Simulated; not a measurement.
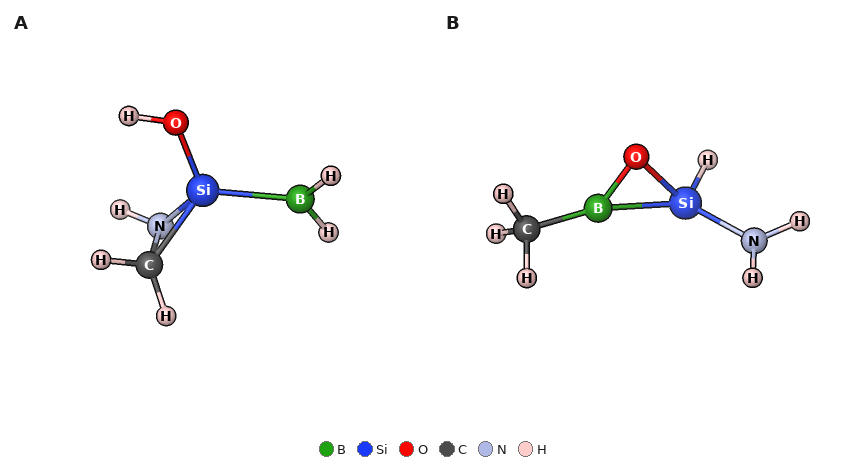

2 stationary structures of one formula. Geometries: PBE0-D4/def2-TZVP. Electronic energies: CCSD(T)/CBS (MP2 limit from def2-TZVPP and def2-QZVPP plus CCSD(T) − MP2), without zero-point energy.

### Rank them by energy, lowest first.

B is lowest; A lies 60.1 kcal/mol above it (a minimum). A is `B[Si@]1(O)CN1`, B is `CB1O[Si@H]1N`.

Give E(B) − E(A) in kcal/mol at these levels too: RHF-CCSD(T) (frozen core)/def2-TZVPP; CCSD(T)/CBS (MP2 limit from def2-TZVPP and def2-QZVPP plus CCSD(T) − MP2); PBE-D4/def2-TZVPP; PBE0-D4/def2-TZVPP; ωB97M-V/def2-TZVPP; PBE0-D4/def2-TZVP; B2PLYP (frozen core)/def2-TZVPP; RHF-MP2 (frozen core)/def2-QZVPP.

```json
{"level": "RHF-CCSD(T) (frozen core)/def2-TZVPP", "E(B) − E(A) (kcal/mol)": "−60.3"}
{"level": "CCSD(T)/CBS (MP2 limit from def2-TZVPP and def2-QZVPP plus CCSD(T) − MP2)", "E(B) − E(A) (kcal/mol)": "−60.1"}
{"level": "PBE-D4/def2-TZVPP", "E(B) − E(A) (kcal/mol)": "−59.7"}
{"level": "PBE0-D4/def2-TZVPP", "E(B) − E(A) (kcal/mol)": "−60.0"}
{"level": "ωB97M-V/def2-TZVPP", "E(B) − E(A) (kcal/mol)": "−61.2"}
{"level": "PBE0-D4/def2-TZVP", "E(B) − E(A) (kcal/mol)": "−60.4"}
{"level": "B2PLYP (frozen core)/def2-TZVPP", "E(B) − E(A) (kcal/mol)": "−61.1"}
{"level": "RHF-MP2 (frozen core)/def2-QZVPP", "E(B) − E(A) (kcal/mol)": "−61.6"}
```

Cost: 14 of the runs behind this (inputs of 11 atoms) needed 2 s to 2.2 min of wall time each (median 9.5 s), on 4 threads of Arm Neoverse V1 or Arm Neoverse V2. For example: PBE-D4/def2-TZVPP single point (2 runs), 2 to 2.4 s each; PBE0-D4/def2-TZVP vibrational analysis, 2.2 min. This isn't a like-for-like benchmark. The hosts were shared, and the program was a development build.
